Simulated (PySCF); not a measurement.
# Geometry relaxation, with input and output: H2O2

The run: geometry relaxation of H2O2, SMILES OO. Method and program: BP86/def2-SVP, RKS (PySCF 2.14.0).

The geometry comes from this level: PBE0-D4/def2-TZVP symmetrised. Figures and captions count atoms from 1; the log counts them from 0 in places.

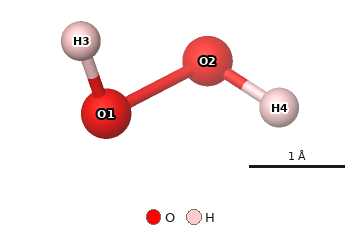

**Figure 1.** The structure as given in the input (ball-and-stick view, seen at a tilt; atoms are numbered from 1 in the order of the input).

Input (run.py)
```python
from pyscf import gto, dft, symm
from pyscf.hessian import thermo
from pyscf.geomopt.geometric_solver import kernel as optimise

mol = gto.M(
    atom='O -0.293537 -0.646026 -0.074077; O 0.241559 0.663476 0.102225; H 0.379673 -1.181891 0.362755; H 0.445396 0.904902 -0.809558',
    basis='def2-svp',
    max_memory=1860,
    spin=0,
    verbose=3,
)

mf = dft.RKS(mol)
mf.xc = 'bp86'
mf.grids.level = 4
mf.conv_tol = 1e-10
converged, mol_eq = optimise(mf, maxsteps=80)
print('converged:', converged)
print(mol_eq.tostring())

mf.reset(mol_eq)
mol = mol_eq
mf.kernel()
e_tot = mf.e_tot
print(f'total energy: {e_tot:.8f} hartree')
hess = mf.Hessian().kernel()
modes = thermo.harmonic_analysis(mol, hess)
thermo.dump_normal_mode(mol, modes)
symm.geom.TOLERANCE = 1e-3  # for the symmetry number
th = thermo.thermo(mf, modes['freq_au'], 298.15, 101325)
thermo.dump_thermo(mol, th)
```

Command:
```bash
OMP_NUM_THREADS=1 python run.py
```

What the program printed
```
#|     Arguments passed to driver run_optimizer():      |#
customengine              <pyscf.geomopt.geometric_solver.PySCFEngine object>
maxiter                   80
----------------------------------------------------------
Custom engine selected.
Bonds will be generated from interatomic distances less than 1.20 times sum of covalent radii
12 internal coordinates being used (instead of 12 Cartesians)
Internal coordinate system (atoms numbered from 1):
Distance 1-2
Distance 1-3
Distance 2-4
Angle 2-1-3
Angle 1-2-4
Dihedral 3-1-2-4
Translation-X 1-4
Translation-Y 1-4
Translation-Z 1-4
Rotation-A 1-4
Rotation-B 1-4
Rotation-C 1-4
<class 'geometric.internal.Distance'> : 3
<class 'geometric.internal.Angle'> : 2
<class 'geometric.internal.Dihedral'> : 1
<class 'geometric.internal.TranslationX'> : 1
<class 'geometric.internal.TranslationY'> : 1
<class 'geometric.internal.TranslationZ'> : 1
<class 'geometric.internal.RotationA'> : 1
<class 'geometric.internal.RotationB'> : 1
<class 'geometric.internal.RotationC'> : 1
> ===== Optimization Info: ====
> Job type: Energy minimization
> Maximum number of optimization cycles: 80
> Initial / maximum trust radius (Angstrom): 0.100 / 0.300
> Convergence Criteria:
> Will converge when all 5 criteria are reached:
>  |Delta-E| < 1.00e-06
>  RMS-Grad  < 3.00e-04
>  Max-Grad  < 4.50e-04
>  RMS-Disp  < 1.20e-03
>  Max-Disp  < 1.80e-03
> === End Optimization Info ===

Geometry optimization cycle 1
Cartesian coordinates (Angstrom)
 Atom        New coordinates             dX        dY        dZ
   O  -0.293537  -0.646026  -0.074077    0.000000  0.000000  0.000000
   O   0.241559   0.663476   0.102225    0.000000 -0.000000 -0.000000
   H   0.379673  -1.181891   0.362755    0.000000  0.000000  0.000000
   H   0.445396   0.904902  -0.809558    0.000000  0.000000  0.000000

WARN: Mole.unit (angstrom) is changed to Bohr

converged SCF energy = -151.430701734388
--------------- RKS_Scanner gradients ---------------
         x                y                z
0 O     0.0173736984     0.0077754763     0.0097247722
1 O    -0.0038611232    -0.0123111220    -0.0170435775
2 H    -0.0106602806     0.0081078765    -0.0071697839
3 H    -0.0028529212    -0.0035714907     0.0144884569
----------------------------------------------
cycle 1: E = -151.430701734  dE = -151.431  norm(grad) = 0.0370867
Step    0 : Gradient = 1.854e-02/2.138e-02 (rms/max) Energy = -151.4307017344
Hessian Eigenvalues: 2.30000e-02 5.00000e-02 5.00000e-02 ... 4.16347e-01 5.44160e-01 5.44161e-01

Geometry optimization cycle 2
Cartesian coordinates (Angstrom)
 Atom        New coordinates             dX        dY        dZ
   O  -0.299051  -0.655299  -0.078030   -0.005514 -0.009273 -0.003953
   O   0.246666   0.672864   0.106408    0.005107  0.009388  0.004183
   H   0.380328  -1.198056   0.373370    0.000655 -0.016165  0.010615
   H   0.445175   0.920921  -0.820397   -0.000221  0.016019 -0.010839
converged SCF energy = -151.431636165344
--------------- RKS_Scanner gradients ---------------
         x                y                z
0 O     0.0040029300     0.0043090390     0.0031233510
1 O    -0.0027700446    -0.0047216044    -0.0037901741
2 H    -0.0015968466    -0.0004493502    -0.0010687677
3 H     0.0003631511     0.0008629909     0.0017354169
----------------------------------------------
cycle 2: E = -151.431636165  dE = -0.000934431  norm(grad) = 0.00982146
Step    1 : Displace = 1.591e-02/1.935e-02 (rms/max) Trust = 1.000e-01 (=) Grad = 4.911e-03/6.659e-03 (rms/max) E (change) = -151.4316361653 (-9.344e-04) Quality = 1.174
Hessian Eigenvalues: 2.28130e-02 5.00000e-02 5.00000e-02 ... 3.53860e-01 5.44161e-01 5.65054e-01

Geometry optimization cycle 3
Cartesian coordinates (Angstrom)
 Atom        New coordinates             dX        dY        dZ
   O  -0.302263  -0.657933  -0.086185   -0.003212 -0.002633 -0.008155
   O   0.252800   0.674474   0.112993    0.006135  0.001610  0.006585
   H   0.381458  -1.191975   0.375356    0.001129  0.006081  0.001987
   H   0.441167   0.915805  -0.820803   -0.004008 -0.005117 -0.000407
converged SCF energy = -151.431743177656
--------------- RKS_Scanner gradients ---------------
         x                y                z
0 O    -0.0006427746     0.0027508568    -0.0006106074
1 O    -0.0011123303    -0.0021601857     0.0015612805
2 H     0.0013717093    -0.0004181479     0.0005148103
3 H     0.0003825261    -0.0001713642    -0.0014656117
----------------------------------------------
cycle 3: E = -151.431743178  dE = -0.000107012  norm(grad) = 0.00461949
Step    2 : Displace = 7.936e-03/9.124e-03 (rms/max) Trust = 1.414e-01 (+) Grad = 2.310e-03/2.890e-03 (rms/max) E (change) = -151.4317431777 (-1.070e-04) Quality = 1.003
Hessian Eigenvalues: 2.06204e-02 4.99997e-02 5.00000e-02 ... 3.11708e-01 5.44161e-01 6.11731e-01

Geometry optimization cycle 4
Cartesian coordinates (Angstrom)
 Atom        New coordinates             dX        dY        dZ
   O  -0.298663  -0.661585  -0.090198    0.003600 -0.003653 -0.004013
   O   0.259111   0.674757   0.111651    0.006311  0.000283 -0.001342
   H   0.376705  -1.195745   0.381660   -0.004753 -0.003770  0.006304
   H   0.436055   0.922882  -0.821745   -0.005112  0.007077 -0.000942
converged SCF energy = -151.431768386812
--------------- RKS_Scanner gradients ---------------
         x                y                z
0 O    -0.0006182265     0.0001041099    -0.0000607890
1 O    -0.0002618672     0.0001918107     0.0005385191
2 H     0.0005294555    -0.0005322217     0.0001662668
3 H     0.0003499576     0.0002372634    -0.0006441630
----------------------------------------------
cycle 4: E = -151.431768387  dE = -2.52092e-05  norm(grad) = 0.00140607
Step    3 : Displace = 7.710e-03/8.779e-03 (rms/max) Trust = 2.000e-01 (+) Grad = 7.030e-04/7.705e-04 (rms/max) E (change) = -151.4317683868 (-2.521e-05) Quality = 1.167
Hessian Eigenvalues: 1.38911e-02 4.99992e-02 5.00000e-02 ... 4.38086e-01 5.39258e-01 5.44161e-01

Geometry optimization cycle 5
Cartesian coordinates (Angstrom)
 Atom        New coordinates             dX        dY        dZ
   O  -0.295377  -0.662734  -0.094588    0.003285 -0.001148 -0.004389
   O   0.264376   0.672994   0.111423    0.005264 -0.001763 -0.000228
   H   0.373103  -1.196070   0.386178   -0.003602 -0.000325  0.004518
   H   0.431152   0.926056  -0.821636   -0.004903  0.003174  0.000109
converged SCF energy = -151.431776082395
--------------- RKS_Scanner gradients ---------------
         x                y                z
0 O    -0.0002199386    -0.0004078006     0.0001037270
1 O     0.0000242433     0.0004743912     0.0000033566
2 H     0.0000556038    -0.0001127218    -0.0000807970
3 H     0.0001395454     0.0000468943    -0.0000262879
----------------------------------------------
cycle 5: E = -151.431776082  dE = -7.69558e-06  norm(grad) = 0.000704109
Step    4 : Displace = 5.697e-03/5.843e-03 (rms/max) Trust = 2.828e-01 (+) Grad = 3.521e-04/4.750e-04 (rms/max) E (change) = -151.4317760824 (-7.696e-06) Quality = 1.441
Hessian Eigenvalues: 7.55207e-03 4.99984e-02 5.00000e-02 ... 3.93554e-01 5.44161e-01 6.09550e-01

Geometry optimization cycle 6
Cartesian coordinates (Angstrom)
 Atom        New coordinates             dX        dY        dZ
   O  -0.291804  -0.663458  -0.099221    0.003573 -0.000724 -0.004634
   O   0.269716   0.670666   0.111239    0.005340 -0.002328 -0.000183
   H   0.369385  -1.196575   0.391005   -0.003719 -0.000505  0.004826
   H   0.426016   0.929531  -0.821642   -0.005136  0.003476 -0.000006
converged SCF energy = -151.431779345365
--------------- RKS_Scanner gradients ---------------
         x                y                z
0 O     0.0000496966    -0.0002721113     0.0000959514
1 O     0.0000796135     0.0002297865    -0.0001649798
2 H    -0.0001197507     0.0001078821    -0.0001199079
3 H    -0.0000098534    -0.0000649631     0.0001890066
----------------------------------------------
cycle 6: E = -151.431779345  dE = -3.26297e-06  norm(grad) = 0.000502471
Step    5 : Displace = 6.011e-03/6.198e-03 (rms/max) Trust = 3.000e-01 (+) Grad = 2.512e-04/2.939e-04 (rms/max) E (change) = -151.4317793454 (-3.263e-06) Quality = 1.139
Hessian Eigenvalues: 6.42186e-03 4.99969e-02 5.00000e-02 ... 3.85682e-01 5.44161e-01 6.24166e-01

Geometry optimization cycle 7
Cartesian coordinates (Angstrom)
 Atom        New coordinates             dX        dY        dZ
   O  -0.290983  -0.663541  -0.100245    0.000821 -0.000083 -0.001023
   O   0.270834   0.670063   0.111211    0.001119 -0.000603 -0.000028
   H   0.368576  -1.196913   0.392140   -0.000808 -0.000339  0.001135
   H   0.424906   0.930517  -0.821728   -0.001110  0.000985 -0.000086
converged SCF energy = -151.431779561268
--------------- RKS_Scanner gradients ---------------
         x                y                z
0 O     0.0000289392    -0.0000706343     0.0000295257
1 O     0.0000257574     0.0000529959    -0.0000575538
2 H    -0.0000443444     0.0000436879    -0.0000375848
3 H    -0.0000106484    -0.0000255084     0.0000657808
----------------------------------------------
cycle 7: E = -151.431779561  dE = -2.15903e-07  norm(grad) = 0.000154472
Step    6 : Displace = 1.378e-03/1.478e-03 (rms/max) Trust = 3.000e-01 (=) Grad = 7.724e-05/8.237e-05 (rms/max) E (change) = -151.4317795613 (-2.159e-07) Quality = 1.009
Hessian Eigenvalues: 6.47948e-03 4.99526e-02 5.00000e-02 ... 3.86792e-01 5.24182e-01 5.44164e-01

Geometry optimization cycle 8
Cartesian coordinates (Angstrom)
 Atom        New coordinates             dX        dY        dZ
   O  -0.290874  -0.663542  -0.100387    0.000109 -0.000001 -0.000142
   O   0.270940   0.669963   0.111232    0.000106 -0.000099  0.000021
   H   0.368497  -1.197036   0.392263   -0.000080 -0.000122  0.000123
   H   0.424787   0.930710  -0.821738   -0.000119  0.000193 -0.000010
converged SCF energy = -151.431779599133
--------------- RKS_Scanner gradients ---------------
         x                y                z
0 O     0.0000031759    -0.0000029622     0.0000032880
1 O     0.0000028586     0.0000020035    -0.0000054328
2 H    -0.0000041819     0.0000043091    -0.0000023998
3 H    -0.0000021215    -0.0000028116     0.0000047250
----------------------------------------------
cycle 8: E = -151.431779599  dE = -3.78652e-08  norm(grad) = 1.21623e-05
```

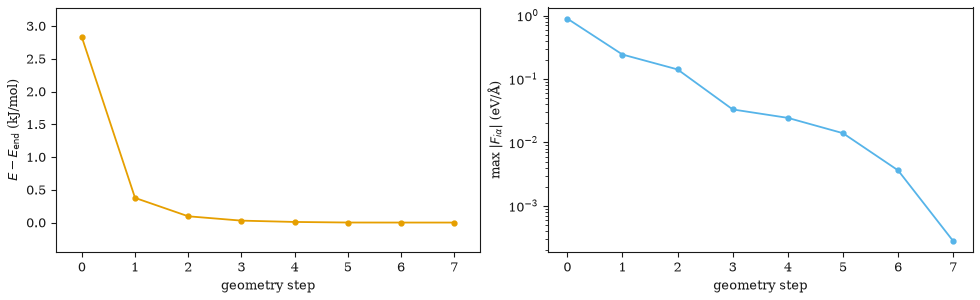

**Figure 2.** Progress of the relaxation, step by step (steps are counted from 0).

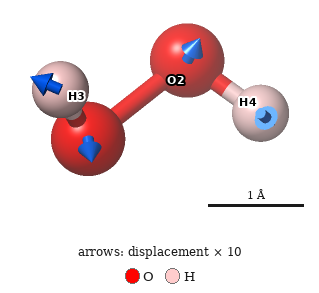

**Figure 3.** The starting structure with the displacements as blue arrows, magnified 10 times (ball-and-stick view, seen at a tilt). The two geometries are laid on each other by the best rigid fit. Over 7 geometry steps the energy falls by 2.83 kJ/mol. Largest force component: 0.89 eV/Å at the start, 0.00028 eV/Å at the end. The largest moves after the best rigid fit, 0.035 Å, are those of H3 and H4. By element the largest moves are H 0.035 Å, O 0.031 Å. Distances before and after: O1–O2 1.426 → 1.462 Å, O1–H3 0.965 → 0.981 Å. (Atoms are counted from 1 in the order of the input.)

```
Step    7 : Displace = 1.825e-04/2.144e-04 (rms/max) Trust = 3.000e-01 (=) Grad = 6.081e-06/6.467e-06 (rms/max) E (change) = -151.4317795991 (-3.787e-08) Quality = 2.599
Hessian Eigenvalues: 6.47948e-03 4.99526e-02 5.00000e-02 ... 3.86792e-01 5.24182e-01 5.44164e-01
Converged! =D

converged: True
O          -0.29087363       -0.66354179       -0.10038705
O           0.27094013        0.66996323        0.11123179
H           0.36849679       -1.19703579        0.39226277
H           0.42478708        0.93070993       -0.82173767
converged SCF energy = -151.431779599122
total energy: -151.43177960 hartree
Mode                                 0                   1                   2
Irrep
Freq [cm^-1]                      317.5823            903.5688           1254.9293
Reduced mass [au]                   1.0841             14.0731              1.0987
Force const [Dyne/A]                0.0644              6.7696              1.0194
Char temp [K]                     456.9303           1300.0343           1805.5638
Normal mode                   x     y     z       x     y     z       x     y     z
       0   O                 0.02 -0.02 -0.04   -0.07 -0.16 -0.02    0.04  0.03 -0.00
       1   O                 0.05 -0.01  0.01    0.06  0.16  0.03   -0.01  0.05  0.02
       2   H                -0.36  0.09  0.57    0.06 -0.00 -0.03   -0.32 -0.57 -0.14
       3   H                -0.63  0.24 -0.03    0.05 -0.03 -0.03   -0.25 -0.60 -0.18
Mode                                 3                   4                   5
Irrep
Freq [cm^-1]                     1400.3861           3627.8582           3628.5743
Reduced mass [au]                   1.0911              1.0679              1.0708
Force const [Dyne/A]                1.2606              8.2808              8.3071
Char temp [K]                    2014.8438           5219.6802           5220.7105
Normal mode                   x     y     z       x     y     z       x     y     z
       0   O                -0.02  0.02 -0.04    0.03 -0.02  0.02   -0.03  0.02 -0.02
       1   O                 0.01 -0.02  0.04   -0.01 -0.01  0.04   -0.01 -0.01  0.04
       2   H                 0.32  0.59  0.08   -0.47  0.36 -0.35    0.46 -0.36  0.35
       3   H                -0.20 -0.63 -0.14    0.10  0.17 -0.65    0.10  0.17 -0.65
temperature 298.1500 [K]
pressure 101325.00 [Pa]
Rotational constants [GHz] 292.44070 26.20220 25.10040
Symmetry number 2
Zero-point energy (ZPE) 0.02536 [Eh]   66589.523 [J/mol]
                           tot       elec      trans        rot        vib
Entropy [J/mol/K]       228.871      0.000    152.731     69.818      6.322
Cv [J/mol/K]             35.037      0.000     12.472     12.472     10.094
Cp [J/mol/K]             43.352      0.000     20.786     12.472     10.094
Internal energy [J/mol]                      3718.434   3718.434  67830.744
Internal energy [Eh]   -151.40311  -151.43178
Enthalpy [J/mol]                             6197.391   3718.434  67830.744
Enthalpy [Eh]          -151.40217
Gibbs free energy [J/mol]                  -39339.247 -17097.822  65945.760
Gibbs free energy [Eh] -151.42816
```

Trajectory as extended XYZ (Å, eV, eV/Å), 8 frames, from step=0 to step=7
```
4
Properties=species:S:1:pos:R:3:forces:R:3 step=0 energy=-4120.63931
O    -0.2935   -0.6460   -0.0741   -0.8934  -0.3998  -0.5001
O     0.2416    0.6635    0.1022    0.1985   0.6331   0.8764
H     0.3797   -1.1819    0.3628    0.5482  -0.4169   0.3687
H     0.4454    0.9049   -0.8096    0.1467   0.1837  -0.7450
4
Properties=species:S:1:pos:R:3:forces:R:3 step=1 energy=-4120.66474
O    -0.2991   -0.6553   -0.0780   -0.2058  -0.2216  -0.1606
O     0.2467    0.6729    0.1064    0.1424   0.2428   0.1949
H     0.3803   -1.1981    0.3734    0.0821   0.0231   0.0550
H     0.4452    0.9209   -0.8204   -0.0187  -0.0444  -0.0892
4
Properties=species:S:1:pos:R:3:forces:R:3 step=2 energy=-4120.66765
O    -0.3023   -0.6579   -0.0862    0.0331  -0.1415   0.0314
O     0.2528    0.6745    0.1130    0.0572   0.1111  -0.0803
H     0.3815   -1.1920    0.3754   -0.0705   0.0215  -0.0265
H     0.4412    0.9158   -0.8208   -0.0197   0.0088   0.0754
4
Properties=species:S:1:pos:R:3:forces:R:3 step=3 energy=-4120.66834
O    -0.2987   -0.6616   -0.0902    0.0318  -0.0054   0.0031
O     0.2591    0.6748    0.1117    0.0135  -0.0099  -0.0277
H     0.3767   -1.1957    0.3817   -0.0272   0.0274  -0.0086
H     0.4361    0.9229   -0.8217   -0.0180  -0.0122   0.0331
4
Properties=species:S:1:pos:R:3:forces:R:3 step=4 energy=-4120.66855
O    -0.2954   -0.6627   -0.0946    0.0113   0.0210  -0.0053
O     0.2644    0.6730    0.1114   -0.0012  -0.0244  -0.0002
H     0.3731   -1.1961    0.3862   -0.0029   0.0058   0.0042
H     0.4312    0.9261   -0.8216   -0.0072  -0.0024   0.0014
4
Properties=species:S:1:pos:R:3:forces:R:3 step=5 energy=-4120.66864
O    -0.2918   -0.6635   -0.0992   -0.0026   0.0140  -0.0049
O     0.2697    0.6707    0.1112   -0.0041  -0.0118   0.0085
H     0.3694   -1.1966    0.3910    0.0062  -0.0055   0.0062
H     0.4260    0.9295   -0.8216    0.0005   0.0033  -0.0097
4
Properties=species:S:1:pos:R:3:forces:R:3 step=6 energy=-4120.66864
O    -0.2910   -0.6635   -0.1002   -0.0015   0.0036  -0.0015
O     0.2708    0.6701    0.1112   -0.0013  -0.0027   0.0030
H     0.3686   -1.1969    0.3921    0.0023  -0.0022   0.0019
H     0.4249    0.9305   -0.8217    0.0005   0.0013  -0.0034
4
Properties=species:S:1:pos:R:3:forces:R:3 step=7 energy=-4120.66864
O    -0.2909   -0.6635   -0.1004   -0.0002   0.0002  -0.0002
O     0.2709    0.6700    0.1112   -0.0001  -0.0001   0.0003
H     0.3685   -1.1970    0.3923    0.0002  -0.0002   0.0001
H     0.4248    0.9307   -0.8217    0.0001   0.0001  -0.0002
```

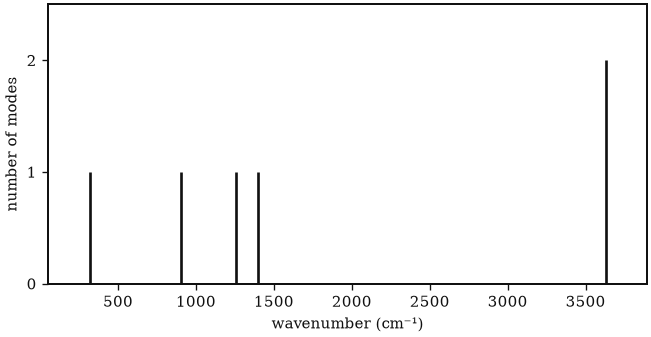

**Figure 4.** Harmonic vibrational wavenumbers from the force constants; neighbouring modes closer than 15 cm⁻¹ are counted in one stick. 6 modes from 318 to 3629 cm⁻¹, none imaginary.

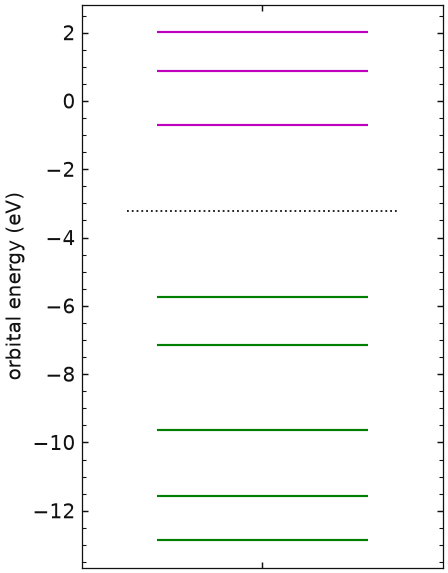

**Figure 5.** Orbital energies near the frontier; the dotted line parts filled from empty levels, and levels within 0.02 eV of each other stand side by side. Highest filled −5.75 eV, lowest empty −0.69 eV, 5.06 eV apart.

Key numbers

```json
{"quantity": "outcome", "value": "converged"}
{"quantity": "total energy", "value": "−151.431780 hartree"}
{"quantity": "basis functions", "value": "38"}
{"quantity": "HOMO", "value": "−5.75 eV"}
{"quantity": "LUMO", "value": "−0.69 eV"}
{"quantity": "zero-point energy", "value": "0.025363 hartree"}
{"quantity": "dipole moment", "value": "1.68 D"}
{"quantity": "wavenumbers, lowest and highest", "value": "318 and 3629 cm⁻¹"}
{"quantity": "hardware", "value": "1 thread of Arm Neoverse N1, 24 GiB of memory available, shared host"}
{"quantity": "wall time", "value": "43 s"}
{"quantity": "peak memory", "value": "0.59 GiB"}
```
